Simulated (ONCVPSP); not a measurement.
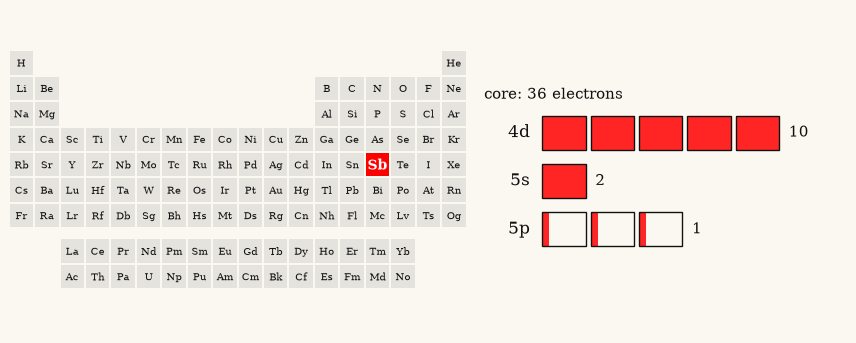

Fig. 1: Left, the place of antimony in the periodic table; right, the valence shells of the reference configuration: a box for each of the 2l + 1 orbitals, shaded by the share of the shell that is filled, with the electron count at the right.

Pseudopotential generation for Sb (part 1 of 2)

System: antimony (Sb, Z = 51), core [Kr], reference valence 4d10 5s2 5p1 (an ion of charge +2), valence charge 15.
Method: ONCV potential, PBE, fully relativistic, made with ONCVPSP 4.0.1.

**Input file**
```
# ATOM AND REFERENCE CONFIGURATION
# atsym  z   nc   nv     iexc    psfile
  Sb 51.00    8    3        4      upf
#
#   n    l    f
    1    0    2.00
    2    0    2.00
    2    1    6.00
    3    0    2.00
    3    1    6.00
    3    2   10.00
    4    0    2.00
    4    1    6.00
    4    2   10.00
    5    0    2.00
    5    1    1.00
#
# PSEUDOPOTENTIAL AND OPTIMIZATION
# lmax
    2
#
#   l,   rc,      ep,       ncon, nbas, qcut
    0    1.95    0.00    5    8    3.10
    1    1.75    0.00    4    8    4.30
    2    1.30    0.00    4    8   12.50
#
# LOCAL POTENTIAL
# lloc, lpopt,  rc(5),   dvloc0
    4    5    1.05    3.00
#
# VANDERBILT-KLEINMAN-BYLANDER PROJECTORs
# l, nproj, debl
    0    1    2.20
    1    2    1.70
    2    1    1.40
#
# MODEL CORE CHARGE
# icmod, fcfact, rcfact
    1    0.15    0.00
#
# LOG DERIVATIVE ANALYSIS
# epsh1, epsh2, depsh
   -3.00    5.00    0.02
#
# OUTPUT GRID
# rlmax, drl
    6.00    0.01
#
# TEST CONFIGURATIONS
# ncnf
    4
# nvcnf
#   n    l    f
    3
    4    2   10.00
    5    0    2.00
    5    1    3.00
#
    3
    4    2   10.00
    5    0    2.00
    5    1    2.00
#
    3
    4    2   10.00
    5    0    2.00
    5    1    0.00
#
    3
    4    2    9.00
    5    0    2.00
    5    1    4.00
#
```

Run as:
```bash
oncvpspr.x < Sb.dat > Sb.out
```

**Log (extracts)**
```
ONCVPSP  (Optimized Norm-Conservinng Vanderbilt PSeudopotential)
relativistic version 4.0.1

#   n    l    f        energy (Ha)
    1    0    2.00    -1.1136438D+03
    2    0    2.00    -1.6998852D+02
    2    1    6.00    -1.4981538D+02    -1.5906967D+02
    3    0    2.00    -3.3875577D+01
    3    1    6.00    -2.7706034D+01    -2.9413703D+01
    3    2   10.00    -1.9475471D+01    -1.9830346D+01
    4    0    2.00    -6.1428216D+00
    4    1    6.00    -4.3183403D+00    -4.6340894D+00
    4    2   10.00    -1.8864155D+00    -1.9323743D+00
    5    0    2.00    -1.0806469D+00
    5    1    1.00    -7.2792645D-01    -7.6009726D-01

Reference configufation results
  iterations    21
  all-electron total energy (Ha)   -6.48260316D+03

Begin loop to  construct optimized pseudo wave functions
and semi-local pseudopoentials for all angular momenta

Calculating optimized projector #   1

 for l=   0

    Fraction of norm inside rc  0.456890
    Optimizing pswf for qcut=   3.11 a_B^-1,  ecut=   4.82 Ha
    Residual kinetic energy error=  1.16D-02 Ha

    Energy error per electron        Cutoff
         Ha          eV             Ha
         0.01000     0.27211        5.03
         0.00100     0.02721       13.86
         0.00010     0.00272       29.55
         0.00001     0.00027       35.35

   Wellstate for l =  1  n =  7 kap= -2
     eigenvalue =   0.9721
     asymptotic potential =   1.4721
     half-point radius =  4.5272

Calculating optimized projector #   1

 for l=   1

    Fraction of norm inside rc  0.168970
    Optimizing pswf for qcut=   4.29 a_B^-1,  ecut=   9.22 Ha
    Residual kinetic energy error=  2.35D-03 Ha

    Energy error per electron        Cutoff
         Ha          eV             Ha
         0.01000     0.27211        3.30
         0.00100     0.02721       35.28
         0.00010     0.00272       65.85
         0.00001     0.00027       89.21

Calculating optimized projector #   2

 for l=   1

    Fraction of norm inside rc  0.078310
    Optimizing pswf for qcut=   4.29 a_B^-1,  ecut=   9.22 Ha
    Residual kinetic energy error=  1.49D-02 Ha

    Energy error per electron        Cutoff
         Ha          eV             Ha
         0.01000     0.27211       10.36
         0.00100     0.02721       29.15
         0.00010     0.00272       83.92
         0.00001     0.00027       97.58

   Wellstate for l =  1  n =  7 kap=  1
     eigenvalue =   0.9399

Calculating optimized projector #   1

 for l=   1

    Fraction of norm inside rc  0.195276
    Optimizing pswf for qcut=   4.29 a_B^-1,  ecut=   9.22 Ha
    Residual kinetic energy error=  9.10D-04 Ha

    Energy error per electron        Cutoff
         Ha          eV             Ha
         0.01000     0.27211        3.71
         0.00100     0.02721        8.00
         0.00010     0.00272       62.04
         0.00001     0.00027       78.45

Calculating optimized projector #   2

 for l=   1

    Fraction of norm inside rc  0.081591
    Optimizing pswf for qcut=   4.29 a_B^-1,  ecut=   9.22 Ha
    Residual kinetic energy error=  1.52D-02 Ha

    Energy error per electron        Cutoff
         Ha          eV             Ha
         0.01000     0.27211       13.95
         0.00100     0.02721       74.91
         0.00010     0.00272       89.54
         0.00001     0.00027      115.26

Calculating optimized projector #   1

 for l=   2

    Fraction of norm inside rc  0.776330
    Optimizing pswf for qcut=  12.51 a_B^-1,  ecut=  78.31 Ha
    Residual kinetic energy error=  7.01D-08 Ha

    Energy error per electron        Cutoff
         Ha          eV             Ha
         0.01000     0.27211       38.70
         0.00100     0.02721       49.12
         0.00010     0.00272       58.07
         0.00001     0.00027       65.49

Calculating optimized projector #   1

 for l=   2

    Fraction of norm inside rc  0.785997
    Optimizing pswf for qcut=  12.51 a_B^-1,  ecut=  78.31 Ha
    Residual kinetic energy error=  8.09D-08 Ha

    Energy error per electron        Cutoff
         Ha          eV             Ha
         0.01000     0.27211       39.35
         0.00100     0.02721       49.79
         0.00010     0.00272       58.65
         0.00001     0.00027       66.20

Construct Vanderbilt / Kleinmman-Bylander projectors

B matrix Hermiticity error, ll=  1  kap= -2
   1   2   -8.3463D-05

  Orthonormal projector coefficients -4.3186E+01  4.1799E+00

B matrix Hermiticity error, ll=  1  kap=  1
   1   2   -8.9731D-05

  Orthonormal projector coefficients  2.1856E+01  3.4783E+00

 Orthonormal scalar projector coefficients, l =  1
 -2.8125E+01  7.6439E+00  2.9212E+00  5.5977E-04

 Orthonormal spin-orbit projector coefficients, l =  1
 -3.1350E+01 -1.1733E+01  2.0799E-01 -1.8381E-02

 Orthonormal scalar projector coefficients, l =  2
 -1.4022E+00 -1.8419E-04

 Orthonormal spin-orbit projector coefficients, l =  2
  6.3559E-02 -2.7089E-03

Model core correction analysis
  based on d2Exc/dn_idn_j

d2excae - all-electron derivatives

   -1.966089D-02   -5.095014D-03   -2.622655D-03
   -5.636024D-03   -1.028712D-02   -5.684354D-03
   -3.173274D-03   -6.508116D-03   -3.747830D-03

d2excps - pseudofunction derivatives with no core correction

   -3.773862D-02   -7.479203D-03   -3.688299D-03
   -8.331669D-03   -1.420368D-02   -7.685132D-03
   -4.555877D-03   -8.982741D-03   -5.013100D-03

rms 2nd derivative error    6.410666E-03

Polynomial model core charge

d2excps - pseudofunction derivatives with core correction

   -2.993112D-02   -6.625334D-03   -3.335698D-03
   -7.360419D-03   -1.279233D-02   -7.012279D-03
   -4.083709D-03   -8.130576D-03   -4.577779D-03

rms 2nd derivative error    3.704220E-03

Pseudoatom total energy  -80.394155

Diagnostic tests using Vanderbilt-Kleinman-Bylander pseudopotentials
  relativistic with J = L +/- 1/2 projectors

   l  kap   rcore       rmatch      e in        delta e    norm test   slope test

   0  -1   1.9556021   2.0149784  -1.0806469  -0.0000034   0.9999998   1.0000218

   1  -2   1.7559690   1.8092840  -0.7279265   0.0000013   1.0000377   1.0000239
   1   1   1.7559690   1.8092840  -0.7600973   0.0000106   1.0000289   1.0000294
run_diag_r: lschvkbbe ERROR   2   1  -2  60  9.72073544E-01  8.24866189E-01
   1  -2   1.7559690   1.8092840   0.9720735  -0.1472074   0.0602177   0.0727483
   1   1   1.7559690   1.8092840   0.9560887   0.0000202   0.9999662   0.9999662

   2  -3   1.3020205   1.3415526  -1.8864155  -0.0000258   0.9999887   1.0000379
   2   2   1.3020205   1.3415526  -1.9323743   0.0000020   1.0000017   0.9999947

Diagnostic tests using Vanderbilt-Kleinman-Bylander pseudopotentials
  relativistic with scalar and spin-orbit non-local projectors

   l  kap   rcore       rmatch      e in        delta e    norm test   slope test

   0  -1   1.9556021   2.0149784  -1.0806469  -0.0000034   0.9999998   1.0000218

   1  -2   1.7559690   1.8092840  -0.7279265   0.0000083   1.0000640   1.0000019
   1   1   1.7559690   1.8092840  -0.7600973  -0.0000089   0.9999974   1.0001474
run_diag_r: lschvkbbe ERROR   2   1  -2  60  9.72073544E-01  8.24866189E-01
   1  -2   1.7559690   1.8092840   0.9720735  -0.1472074   0.0602740   0.0728145
   1   1   1.7559690   1.8092840   0.9560887  -0.0003261   0.9995363   0.9995363

   2  -3   1.3020205   1.3415526  -1.8864155  -0.0000230   0.9999886   1.0000395
   2   2   1.3020205   1.3415526  -1.9323743   0.0000048   1.0000016   0.9999963

Ghost test for J = L + 1/2

 Testing for bound ghosts
   n   l    E NL Schr. Eq   E Basis Diag.   E Cutoff

       0                       -8.252269     48.89  WARNING - GHOST(-)
   1   0       -1.080650       -1.080104     48.89

       1                      -23.930681     97.24  WARNING - GHOST(-)
       1                       -2.441937     97.24  WARNING - GHOST(-)
   2   1       -0.727925       -0.716229     97.24

   3   2       -1.886441       -1.886127    152.65

 Testing for highly-localized positive-energy ghosts
       l    <radius>/rc     E Basis Diag.   E Cutoff

Ghost test for J = L - 1/2

 Testing for bound ghosts
   n   l    E NL Schr. Eq   E Basis Diag.   E Cutoff

       0                       -8.252269     48.89  WARNING - GHOST(-)
   1   0       -1.080650       -1.080104     48.89

   2   1       -0.760087       -0.750690     97.24

   3   2       -1.932372       -1.932102    152.65

 Testing for highly-localized positive-energy ghosts
       l    <radius>/rc     E Basis Diag.   E Cutoff

       1        0.344149        0.538916     97.24  WARNING - GHOST(+)

Test configuration 0

   n   l kap    f        eae           eps        diff
   1   0  -1  2.0000-1113.64382693
   2   0  -1  2.0000 -169.98851904
   2   1  -2  4.0000 -149.81537654
   2   1   1  2.0000 -159.06967273
   3   0  -1  2.0000  -33.87557676
   3   1  -2  4.0000  -27.70603361
   3   1   1  2.0000  -29.41370294
   3   2  -3  6.0000  -19.47547129
   3   2   2  4.0000  -19.83034583
   4   0  -1  2.0000   -6.14282163
   4   1  -2  4.0000   -4.31834030
   4   1   1  2.0000   -4.63408945
   4   2  -3  6.0000   -1.88641549   -1.88644130   -2.58E-05
   4   2   2  4.0000   -1.93237433   -1.93237230    2.03E-06
   5   0  -1  2.0000   -1.08064691   -1.08065034   -3.43E-06
   5   1  -2  0.6667   -0.72792645   -0.72792514    1.31E-06
   5   1   1  0.3333   -0.76009726   -0.76008663    1.06E-05

    Total energies and differences
      AE_ref= -6.48260316E+03  AE_tst= -6.48260316E+03  dif=  0.00E+00
      PS_ref= -8.03941546E+01  PS_tst= -8.03941546E+01  dif= -1.42E-14
      PSP excitation error=  1.42E-14

Test configuration 1

   n   l kap    f        eae           eps        diff
   1   0  -1  2.0000-1112.95609502
   2   0  -1  2.0000 -169.30541960
   2   1  -2  4.0000 -149.13180808
   2   1   1  2.0000 -158.38590955
   3   0  -1  2.0000  -33.19425364
   3   1  -2  4.0000  -27.02470061
   3   1   1  2.0000  -28.73228212
   3   2  -3  6.0000  -18.79417773
   3   2   2  4.0000  -19.14902710
   4   0  -1  2.0000   -5.46482103
   4   1  -2  4.0000   -3.64075714
   4   1   1  2.0000   -3.95632312
   4   2  -3  6.0000   -1.21191023   -1.21559723   -3.69E-03
   4   2   2  4.0000   -1.25759267   -1.26134953   -3.76E-03
   5   0  -1  2.0000   -0.47108280   -0.47120107   -1.18E-04
   5   1  -2  2.0000   -0.17049541   -0.17048908    6.33E-06
   5   1   1  1.0000   -0.19282874   -0.19286071   -3.20E-05

    Total energies and differences
      AE_ref= -6.48260316E+03  AE_tst= -6.48349700E+03  dif= -8.94E-01
      PS_ref= -8.03941546E+01  PS_tst= -8.12880095E+01  dif= -8.94E-01
      PSP excitation error=  1.46E-05

Test configuration 2

   n   l kap    f        eae           eps        diff
   1   0  -1  2.0000-1113.27269565
   2   0  -1  2.0000 -169.62049630
   2   1  -2  4.0000 -149.44704571
   2   1   1  2.0000 -158.70121245
   3   0  -1  2.0000  -33.50874947
   3   1  -2  4.0000  -27.33920117
   3   1   1  2.0000  -29.04681018
   3   2  -3  6.0000  -19.10866155
   3   2   2  4.0000  -19.46351889
   4   0  -1  2.0000   -5.77829489
   4   1  -2  4.0000   -3.95413078
   4   1   1  2.0000   -4.26974342
   4   2  -3  6.0000   -1.52433309   -1.52680123   -2.47E-03
   4   2   2  4.0000   -1.57010612   -1.57261183   -2.51E-03
   5   0  -1  2.0000   -0.75802866   -0.75810015   -7.15E-05
   5   1  -2  1.3333   -0.43227021   -0.43227744   -7.23E-06
   5   1   1  0.6667   -0.45936850   -0.45938499   -1.65E-05

    Total energies and differences
      AE_ref= -6.48260316E+03  AE_tst= -6.48319074E+03  dif= -5.88E-01
      PS_ref= -8.03941546E+01  PS_tst= -8.09817456E+01  dif= -5.88E-01
      PSP excitation error=  5.40E-06

Test configuration 3

   n   l kap    f        eae           eps        diff
   1   0  -1  2.0000-1114.05990053
   2   0  -1  2.0000 -170.39966346
   2   1  -2  4.0000 -150.22699436
   2   1   1  2.0000 -159.48149313
   3   0  -1  2.0000  -34.28481670
   3   1  -2  4.0000  -28.11527841
   3   1   1  2.0000  -29.82304647
   3   2  -3  6.0000  -19.88468871
   3   2   2  4.0000  -20.23959119
   4   0  -1  2.0000   -6.54824415
   4   1  -2  4.0000   -4.72313518
   4   1   1  2.0000   -5.03914643
   4   2  -3  6.0000   -2.28763681   -2.28372047    3.92E-03
   4   2   2  4.0000   -2.33389062   -2.32984356    4.05E-03
   5   0  -1  2.0000   -1.42940580   -1.42934027    6.55E-05
   5   1  -2  0.0000   -1.04891793   -1.04891793    0.00E+00
   5   1   1  0.0000   -1.08644690   -1.08644690    0.00E+00

    Total energies and differences
      AE_ref= -6.48260316E+03  AE_tst= -6.48170501E+03  dif=  8.98E-01
      PS_ref= -8.03941546E+01  PS_tst= -7.94960332E+01  dif=  8.98E-01
      PSP excitation error=  2.75E-05

Test configuration 4

   n   l kap    f        eae           eps        diff
   1   0  -1  2.0000-1113.25719779
   2   0  -1  2.0000 -169.62434777
   2   1  -2  4.0000 -149.44992654
   2   1   1  2.0000 -158.70355934
   3   0  -1  2.0000  -33.49997360
   3   1  -2  4.0000  -27.33025537
   3   1   1  2.0000  -29.03845944
   3   2  -3  6.0000  -19.10255630
   3   2   2  4.0000  -19.45764295
   4   0  -1  2.0000   -5.72622662
   4   1  -2  4.0000   -3.88912541
   4   1   1  2.0000   -4.20990818
   4   2  -3  5.4000   -1.43000953   -1.45568609   -2.57E-02
   4   2   2  3.6000   -1.47793408   -1.50406928   -2.61E-02
   5   0  -1  2.0000   -0.53986302   -0.53958435    2.79E-04
   5   1  -2  2.6667   -0.20831722   -0.20730602    1.01E-03
   5   1   1  1.3333   -0.23549320   -0.23481063    6.83E-04

    Total energies and differences
      AE_ref= -6.48260316E+03  AE_tst= -6.48235501E+03  dif=  2.48E-01
      PS_ref= -8.03941546E+01  PS_tst= -8.01313806E+01  dif=  2.63E-01
      PSP excitation error= -1.46E-02
```

(Continued in part 2.) Outcome of the run: generated, with a ghost state.

Time and hardware: the ONCVPSP run behind this needed 3.5 s (wall time) on one thread (processor not recorded).
